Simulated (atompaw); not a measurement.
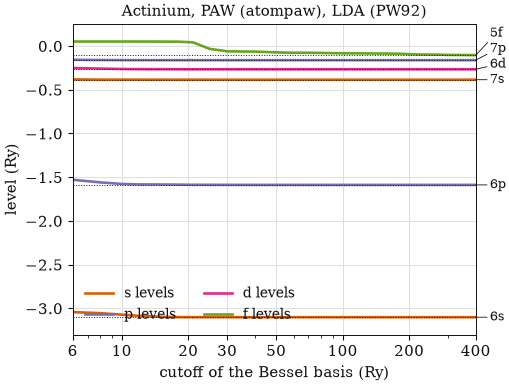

**Figure 1.** The pseudo-atom Hamiltonian at the reference potential is diagonalised in spherical Bessel functions (20 bohr box) up to the cutoff. Curves: the lowest levels of each channel that holds a bound state. Dotted lines: the all-electron valence levels.

- Ghost states: no ghost state below the valence levels in the s, p, d, f channels. The curves of the valence states settle on the dotted lines.
- All-electron valence levels: 6s: -3.1 Ry; 7s: -0.38 Ry; 6p: -1.59 Ry; 7p: -0.16 Ry; 6d: -0.27 Ry; 5f: -0.11 Ry.

Pseudopotential generation, with input and output: Ac

Actinium (Ac, Z = 89), core [Xe] 4f14 5d10, reference valence 5f0 6s2 6p6 6d1 7s1.75 7p0 (an ion of charge +0.25), valence charge 11. Computed at this level: PAW (atompaw) potential, LDA (PW92), scalar-relativistic, made with atompaw 4.2.0.5.

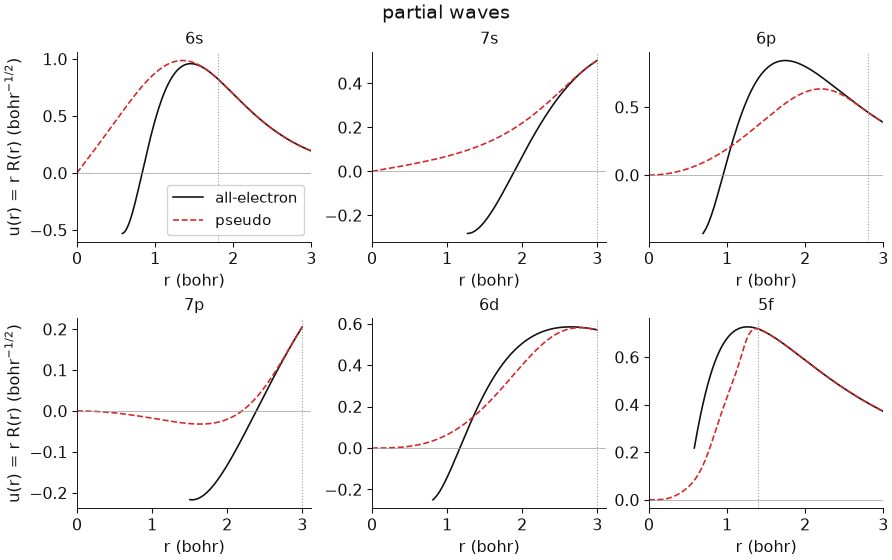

**Figure 2.** All-electron valence functions (solid) with their pseudo partners (dashed). Dotted lines mark the matching radii. The innermost oscillations of some all-electron curves aren't drawn. Pseudo-waves: 6s has no node; 7s has no node; 6p has no node; 7p has a node at about 2.2 bohr; 6d has no node; 5f has no node. A node in 7p is allowed, since a lower shell of the same l is also in the valence. 7s has no node although a lower shell of the same l is in the valence; a PAW or ultrasoft set allows that, since orthogonality runs through the overlap operator.

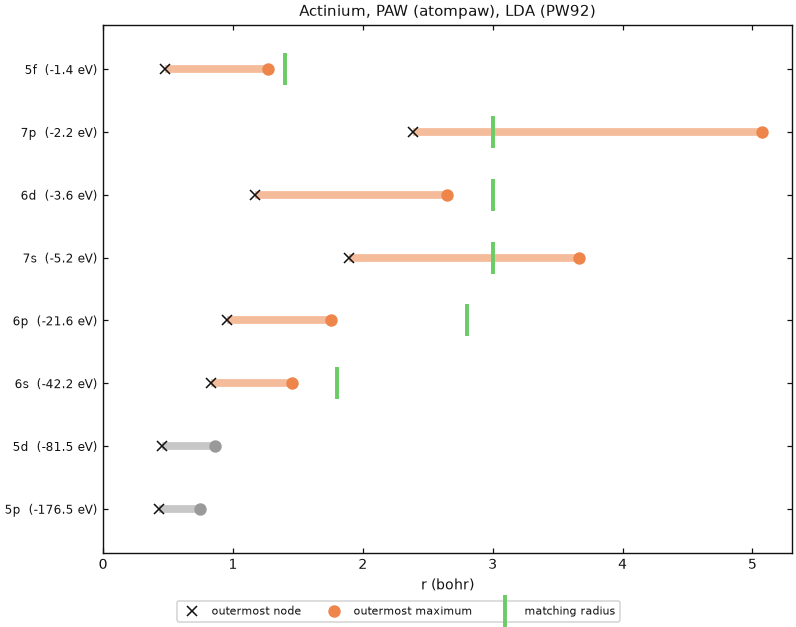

**Figure 3.** Outer shells of the all-electron reference atom: each bar runs from the outermost node (or the nucleus) to the outermost maximum of u(r); the tick is the radius chosen for the pseudo-wave. Shells without a tick have no pseudo-wave of their own. Levels, nodes and maxima are from ld1.x, scalar-relativistic.

- Radii against the shells: 6s: 1.80 bohr, outside the maximum; 6p: 2.80 bohr, outside the maximum; 7s: 3.00 bohr, between node and maximum; 6d: 3.00 bohr, outside the maximum; 7p: 3.00 bohr, between node and maximum; 5f: 1.40 bohr, outside the maximum.

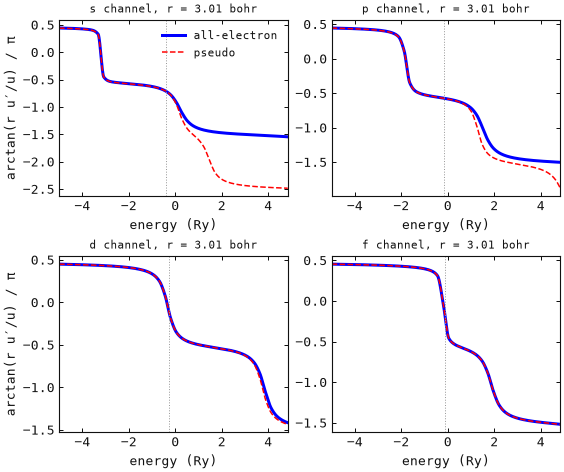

**Figure 4.** Unwrapped phase arctan(r u′/u) in units of π against energy, all-electron (solid) and pseudo (dashed); the pseudo phase is matched to the all-electron one at the reference energy. Here u = r R(r). A near-vertical step is a level narrower than the spacing of the points behind the curves. The dotted line marks the reference energy of the channel.

- Ghost states: Going away from the reference energies, the phases part by more than π/2 in: s at about 1.4 Ry (above its reference energy, pseudo phase lower). Such a step is either a state that only one of the two atoms has or an ordinary level shifted in energy. The separate test gives: no ghost state below the valence levels in the s, p, d, f channels.
- Range over which the phases agree within 0.05 rad: s: between about -3.2 and -0.1 Ry; p: up to about 0.8 Ry; d: up to about 3.3 Ry; f: over the whole range drawn.

These pictures come from the run below.

Input file:
```
Ac 89
LDA-PW scalarrelativistic loggrid 2001 logderivrange -5 5 251
7 7 6 5 0 0
7 0 1.75
7 1 0
6 2 1
5 3 0
0 0 0
c
c
c
c
c
v
v
c
c
c
c
v
v
c
c
c
v
c
v
3
3.00 2.62 2.00 2.00
n
n
y
0.05
n
y
2.2
n
custom polynom2 7 10 vanderbiltortho besselshape
bessel
1.80
3.00
2.80
3.00
3.00
3.00
1.40
3.00
```

The lines that ask for output files, and the closing END, are left off the end of the input.

Run as:
```bash
atompaw < Ac.input > Ac.log
```

The program's output:
```
 Completed calculations for Ac (AE)

 Exchange-correlation type: LDA, Perdew-Wang correlation

 Radial integration grid is logarithmic
 r0 =   7.7773785E-05 h =   6.9218669E-03   n =      2001 rmax =   8.0000000E+01

 Scalar relativistic calculation

 AEatom converged in  32 iterations
   nz     =  89.00
   delta  =       5.525814958392E-14

 All Electron Orbital energies:
  n  l      occupancy      energy
  1  0      2.0000000E+00 -7.8676918E+03
  2  0      2.0000000E+00 -1.4526069E+03
  3  0      2.0000000E+00 -3.6228198E+02
  4  0      2.0000000E+00 -9.0027632E+01
  5  0      2.0000000E+00 -1.9421249E+01
  6  0      2.0000000E+00 -3.1009954E+00
  7  0      1.7500000E+00 -3.8491460E-01
  2  1      6.0000000E+00 -1.2197424E+03
  3  1      6.0000000E+00 -2.9710911E+02
  4  1      6.0000000E+00 -6.8717457E+01
  5  1      6.0000000E+00 -1.2970523E+01
  6  1      6.0000000E+00 -1.5880070E+00
  7  1      0.0000000E+00 -1.6132224E-01
  3  2      1.0000000E+01 -2.3773201E+02
  4  2      1.0000000E+01 -4.6330509E+01
  5  2      1.0000000E+01 -5.9936184E+00
  6  2      1.0000000E+00 -2.6533559E-01
  4  3      1.4000000E+01 -2.2227648E+01
  5  3      0.0000000E+00 -1.0599522E-01

 Total energy
   Total                    :   -51381.53966544969444

 ---
 Completed calculations for Ac (SC)

 Exchange-correlation type: LDA, Perdew-Wang correlation

 Radial integration grid is logarithmic
 r0 =   7.7773785E-05 h =   6.9218669E-03   n =      2001 rmax =   8.0000000E+01

 Scalar relativistic calculation

 SCatom converged in   4 iterations
   nz     =  89.00
   delta  =       9.077157184009E-14

 Valence Electron Orbital energies:
  n  l      occupancy      energy
   6  0      2.0000000E+00 -3.1009954E+00
   7  0      1.7500000E+00 -3.8491459E-01
   6  1      6.0000000E+00 -1.5880070E+00
   7  1      0.0000000E+00 -1.6132224E-01
   6  2      1.0000000E+00 -2.6533559E-01
   5  3      0.0000000E+00 -1.0599523E-01

 Total energy
   Total                    :   -51381.53966537153610
   Valence                  :     -911.39555067348078

 PAW parameters:
       lmax =            3
         rc =    3.0072825035512536
        irc =         1527
   rc_shape =    2.6366725979350862
    rc_vloc =    2.0128583839288523
    rc_core =    2.0128583839288523
   Vloc: truncated form - Vps(r)=A.sin(qr)/r for r<rc
   Projector type: improved polynomial pseudization + Vanderbilt ortho.
   Bessel compensation charge shape zeroed at   2.6367E+00

 Number of basis functions     8
 No.   n  nodes  l      Energy         Cp coeff         Occ
  1    6    5    0   -0.3100995E+01  0.1281314E+01  0.2000000E+01
  2    7    6    0   -0.3849146E+00  0.5389134E+01  0.1750000E+01
  3    6    4    1   -0.1588007E+01  0.2386061E+01  0.6000000E+01
  4    7    5    1   -0.1613222E+00 -0.1056139E+02  0.0000000E+00
  5    6    3    2   -0.2653356E+00  0.7747397E+02  0.1000000E+01
  6  999    4    2    0.5000000E-01  0.1792375E+02  0.0000000E+00
  7    5    1    3   -0.1059952E+00 -0.8500159E+00  0.0000000E+00
  8  999    2    3    0.2200000E+01  0.1736644E+01  0.0000000E+00

 Eigenvalues of overlap operator (in the basis of projectors):
    1        3.13471693E-01
    2        6.18745329E-01
    3        7.79840180E-01
    4        1.53762155E+00
    5        7.50499138E+02
    6        7.51573203E+02
    7        8.95912078E+03
    8        5.46029136E+04

 Orbital leakage outside PAW augmentation regions
   orb  is_core?  %out_of_sphere
   1 0    T           0.00
   2 0    T           0.00
   3 0    T           0.00
   4 0    T           0.00
   5 0    T           0.00
   6 0    F           1.21
   7 0    F          82.49
   2 1    T           0.00
   3 1    T          -0.00
   4 1    T          -0.00
   5 1    T           0.00
   6 1    F           7.39
   7 1    F          95.08
   3 2    T           0.00
   4 2    T           0.00
   5 2    T           0.01
   6 2    F          55.51
   4 3    T           0.00
   5 3    F          17.03

 Summary of PAW energies
   Total valence energy     :   -911.39554990044962
   Smooth energy            :     15.41106201720372
   One center               :   -926.80661191765330
   Smooth kinetic           :      7.82272684153436
   Vloc energy              :      1.17148243182336
   Smooth exch-corr         :     -7.22296184227883
   One-center xc            :   -856.36106220100021
```

Summary:

- outcome: generated
- cutoffs needed: 21 Ry and 50 Ry (the cutoffs, on a coarse ladder, from which the occupation-weighted sum of valence levels, in a spherical-Bessel basis at the reference potential, stays within 10 and 1 mRy of its value at 400 Ry); ghost states and empty shells don't enter this sum
- ghost test: no ghost state below the valence levels in the s, p, d, f channels (spherical-Bessel basis up to 400 Ry, 20 bohr box)
- lowest eigenvalue of the overlap operator S in a Bessel basis (separate test): 0.39 (s channel)
- overlap eigenvalues printed by atompaw (projector basis): 0.313, 0.619, 0.78, 1.54, 750, 752, 8.96e+03, 5.46e+04
- share of each valence orbital outside the PAW sphere: 6s 1 %, 7s 82 %, 6p 7 %, 7p 95 %, 6d 56 %, 5f 17 %
- range over which the phases arctan(r u′/u) at the test radius agree within 0.05 rad (a looser test near the poles than one of phase shifts): s: between about -3.2 and -0.1 Ry; p: up to about 0.8 Ry; d: up to about 3.3 Ry; f: over the whole range computed
- valence energy, all-electron and PAW: −911.3956 and −911.3955 Ry
- hardware: 1 CPU thread, shared host
- wall time: 14 s

Notes:

The scattering phases part by more than π/2 and stay apart in s from about 1.4 Ry: a level there is either far displaced or one that only the pseudo-atom has.
